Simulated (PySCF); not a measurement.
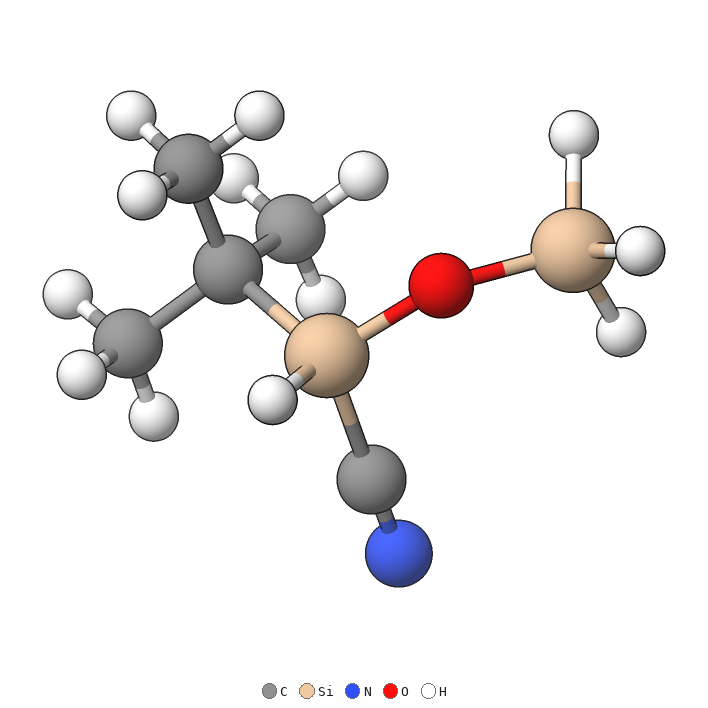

The computed structure is the end point of a PBE0-D3(BJ)/def2-SVP optimisation. No frequency run is at hand to confirm it as a minimum.

Draw it as a skeletal formula.

SMILES: CC(C)(C)[Si@@H](C#N)O[SiH3]

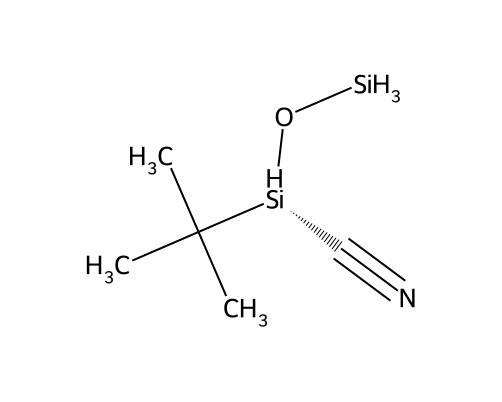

Time and hardware: the PBE0-D3(BJ)/def2-SVP geometry optimisation behind this (22 atoms in its input) took 6.4 min on one thread of AMD EPYC 9R14, with a peak memory of 0.9 GiB. The host was shared, so the time is rough.
